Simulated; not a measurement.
**AlN (wurtzite): relaxing cell and atoms and elastic constants**

The task, for AlN (wurtzite): 2 runs in a chain (relaxing cell and atoms and elastic constants).

Method: DFT PBEsol, scalar-relativistic, plane waves, PAW.

## Step 1: The starting structure

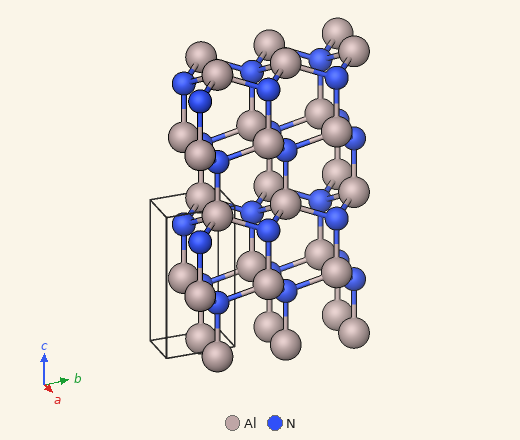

The starting structure, seen slightly off an axis (aluminium light grey, nitrogen blue). 2×3×2 cells are drawn. Atoms on the faces are drawn again on the opposite ones.

Structure file:

```
Al N
1.0
     3.02475    0.00000    0.00000
    -1.51238    2.61951    0.00000
     0.00000    0.00000    4.84349
Al N
2 2
Direct
  0.33333 0.66667 0.00000
  0.66667 0.33333 0.50000
  0.33333 0.66667 0.38200
  0.66667 0.33333 0.88200
```

## Step 2: Relaxing cell and atoms: AlN (wurtzite), no spin, 20 GPa, volume × 0.92

File input.yaml:

```yaml
crystal:
  lattice:
    - [3.0247512495, 0.0, 0.0]
    - [-1.5123756248, 2.6195114223, 0.0]
    - [0.0, 0.0, 4.8434923546]
  atoms:
    - { symbol: Al, position: [0.3333333333, 0.6666666667, 0.0] }
    - { symbol: Al, position: [0.6666666667, 0.3333333333, 0.5] }
    - { symbol: "N", position: [0.3333333333, 0.6666666667, 0.382] }
    - { symbol: "N", position: [0.6666666667, 0.3333333333, 0.882] }
scf:
  occupations: { method: fixed }
output:
  forces: true
  stress: true
  eigenvalues: true
  write_density: true
  write_potential: true
  elf: true
  volumetric_format: npy
hamiltonian:
  xc: pbesol
basis:
  ecutwfc: 520
kpoints:
  mp_grid: { grid: [9, 9, 6] }
relax:
  f_tol: 0.001
  max_steps: 60
  cell: { stress_tol: 0.01, p_target: 20 }
```

The run is started by

```sh
$ dft run input.yaml --threads 2 --pin off --max-ram 6144MiB --backend cpu --events-out ev --progress --plain --runs-dir out
```

Log, cut to the lines that bear on the results:

```text
Warning: RAYON_NUM_THREADS=2 ignored (pool sized by the plan → 2); use --threads N
[...]
Pseudopotentials: kind: paw
Pseudopotential: Al, paw, valence charge 3, recommended cutoff 420 eV (normal), Al.paw
Pseudopotential: N, paw, valence charge 5, recommended cutoff 420 eV (normal), N.paw
Functional definition: PBEsol
[...]
Crystal: 4 atoms, lattice volume = 38.377 Å³
Basis set: ecut = 520 eV, 1087 PW (Γ), exchange–correlation on 48×48×80 points (8 copies of the dense FFT grid, shifted against one another)
Bands: 12, of which v1, the nominal top of the filled ones, is band 8 counted from 1 (7 counted from 0)
Symmetry: 12 space group operations
Space group: P63mc (ITA 186), of the structure as read, at distance tolerance 3.4e-5 Å
k-points: 48 of 486 (time reversal used)
[...]
SCF iter   1: F=—  HF=-1811.732937 eV  |F-HF|=—  |Δ(HF+E_count)|=         —  Δρ=1.09e-2  dr2=4.75e-2  ethr=1.77e-3  ⟨swp⟩=4.8  Hψ=3224  notcnv=0  defer=92
[...]
relax step   1: F+E_penalty+E_count = -1811.71888529 eV  Δ(F+E_penalty+E_count) = +0.000e0 eV  max|allowed force component| = 2.879e-2 eV/Å  Δτ_max = 0.0000 Å  P = +20.591 GPa  Ω = 38.377 Å³  (6 SCF iters, dr2 threshold 1.00e-7 eV, accepted)
[...]
SCF converged after 6 iterations
Free energy (F): -1811.727906 eV
[...]
E sigma→0 (E₀):  -1811.727906 eV
Fermi energy:    8.043742 eV
[...]
--- Forces (eV/Å), atoms counted from 1 ---
  atom   1  Al     0.00000000     0.00000000    -0.00036534
  atom   2  Al    -0.00000000    -0.00000000    -0.00036534
  atom   3  N      0.00000000    -0.00000000     0.00036092
  atom   4  N     -0.00000000     0.00000000     0.00036092
[...]
--- Stress (GPa, compression-positive) ---
       19.998551      -0.000000      -0.000000
       -0.000000      19.998551      -0.000000
       -0.000000      -0.000000      20.004854
  P = ⅓ Tr σ = 20.0007 GPa (200.007 kbar)
--- Band table (eV; the first three rows and the last of 48) ---
  k-point 0: bands = ["-7.7035", "-5.2156", "1.5693", "7.0114", "7.0114", "7.7075", "7.7075", "8.0437", "12.8390", "15.2008", "19.2282", "19.5222"]
[...]
--- Relaxed structure (4 steps of the walk, 4 accepted, 1 SCFs on fresh bases) ---
  F+E_penalty+E_count = -1811.72790606 eV   max|allowed force component| = 3.631e-4 eV/Å   (the final SCF, on the basis selected at the relaxed cell)
  cell:  # Å, volume = 38.4367 Å³
    - [3.0346824533488594, 2.8962403346556204e-11, -1.7547219312126354e-44]
    - [-1.5173412266995119, 2.6281120970045158, -1.5922731982084863e-33]
    - [0.0, -2.9441227079597197e-33, 4.819355718312041]
  atoms:
    - { symbol: Al, position: [0.3333333333333333, 0.6666666666666666, -0.001147141085899112] }
    - { symbol: Al, position: [0.6666666666666666, 0.3333333333333333, 0.4988528589141009] }
    - { symbol: N, position: [0.3333333333333333, 0.6666666666666666, 0.3831471410858992] }
    - { symbol: N, position: [0.6666666666666666, 0.3333333333333333, 0.8831471410858992] }
```

Wall time 4.7 s (2 threads of Intel Xeon 6975P-C (Granite Rapids), shared host); peak memory 0.41 GiB.

Relaxation path:

| step | energy from step 1 (eV/cell) | largest force component (eV/Å) | pressure (GPa) | volume (Å³) |
| --- | --- | --- | --- | --- |
| 1 | 0.0000 | 0.0288 | 20.59 | 38.38 |
| 2 | -0.0057 | 0.0348 | 20.26 | 38.41 |
| 3 | -0.0097 | 0.0194 | 19.97 | 38.44 |
| 4 | -0.0090 | 0.0003 | 20.00 | 38.44 |
| 5 | -0.0090 | 0.0004 | 20.00 | 38.44 |

Step 1 is the start. Step 5 repeats the geometry before it on a plane-wave basis chosen anew for that cell, so its energy need not be comparable with the rows above.

«Before» is this run's own start.

|  | before | after | change |
| --- | --- | --- | --- |
| a (Å) | 3.025 | 3.035 | +0.3 % |
| b (Å) | 3.025 | 3.035 | +0.3 % |
| c (Å) | 4.843 | 4.819 | -0.5 % |
| volume (Å³/atom) | 9.59 | 9.61 | +0.2 % |
| shortest distance (Å) | 1.837 | 1.839 | +0.1 % |
| space group (0.01 Å) | P6_3mc | P6_3mc | same |

Forces and stress were held to the start's 12 operations: a distortion of lower symmetry was not tested.

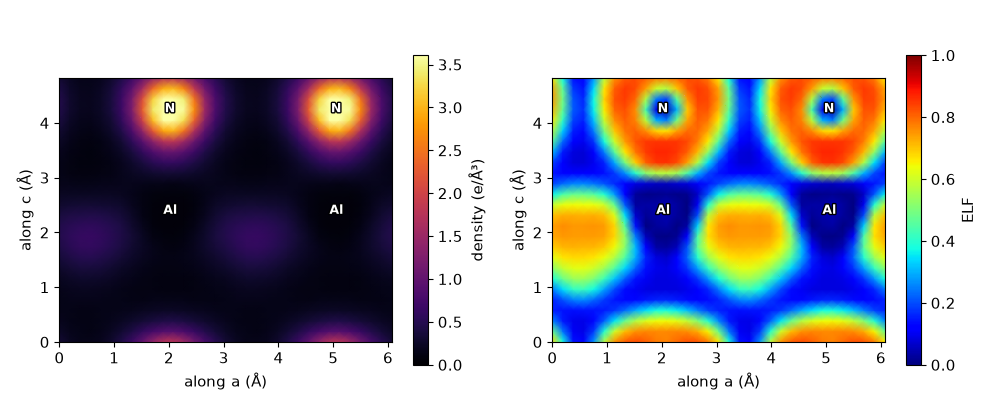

Density (left) and ELF (right) in a lattice plane of the grid's cell (edges 3.03 and 4.82 Å, at 0.333 of the third edge), which holds Al and N. Only atoms in the plane are labelled. Both are smooth fields of the valence electrons: close to the nuclei they are not physical.

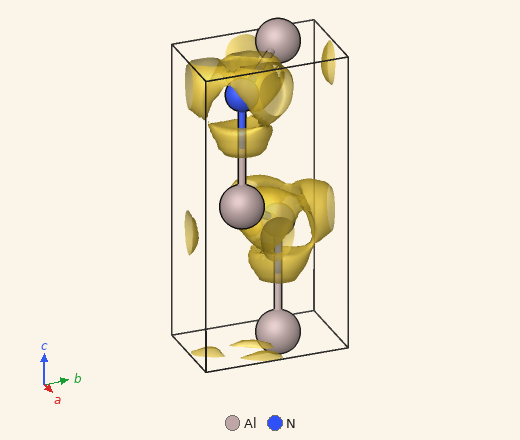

Surface of ELF = 0.82, drawn in one cell.

Maxima of ELF outside the ion cores: 0.88 on the N–Al line, 0.8 Å from N.

(Part 1 of 2 ends here.)
